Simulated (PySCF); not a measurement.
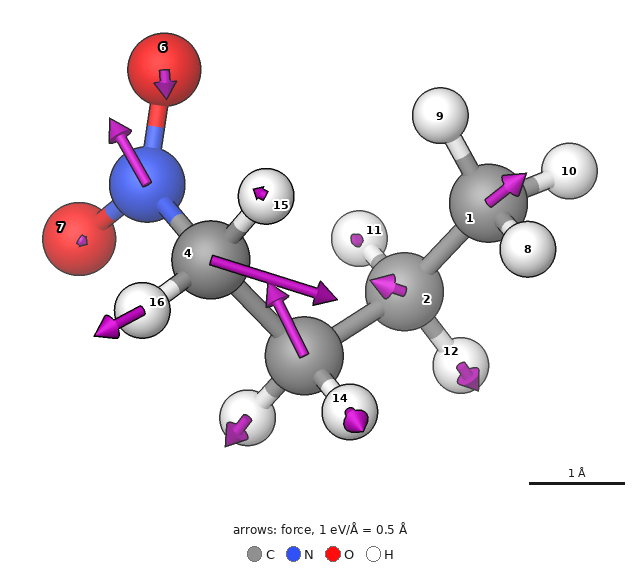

Starting geometry of C4H9NO2 with the computed forces as purple arrows. The picture is a ball-and-stick view, seen face on.

The start comes from GFN2-xTB. Its atoms were then displaced at random by about 0.01 Å.

Level of theory: PBE0-D3(BJ)/def2-SVP geometry optimisation, gas phase in PySCF. 

Q: What follows when this structure is relaxed?

A: It isn't relaxed: the largest force vector, on a C atom, is 2.83 eV/Å. The final displacements have little in common with the starting forces (cosine between the two patterns 0.23). After 6 geometry steps the energy has fallen by 0.160 eV. An O atom moves most after the best rigid fit: 0.20 Å. Largest moves by element: O 0.20 Å, H 0.08 Å, C 0.05 Å, N 0.03 Å. Among the contacts that change: C–C 1.568 → 1.521 Å, C–N 1.448 → 1.494 Å, C–H 1.064 → 1.098 Å, C–C 1.494 → 1.521 Å. Among the angles between lasting bonds that change: C–C–H 108.5° → 113.0°, N–C–H 109.6° → 106.1°, N–C–H 108.7° → 106.3°.

Time and hardware: the PBE0-D3(BJ)/def2-SVP geometry optimisation behind this (16 atoms in its input) took 57 s on one thread of Arm Neoverse V1, with a peak memory of 0.63 GiB. The host was shared, so the time is rough.
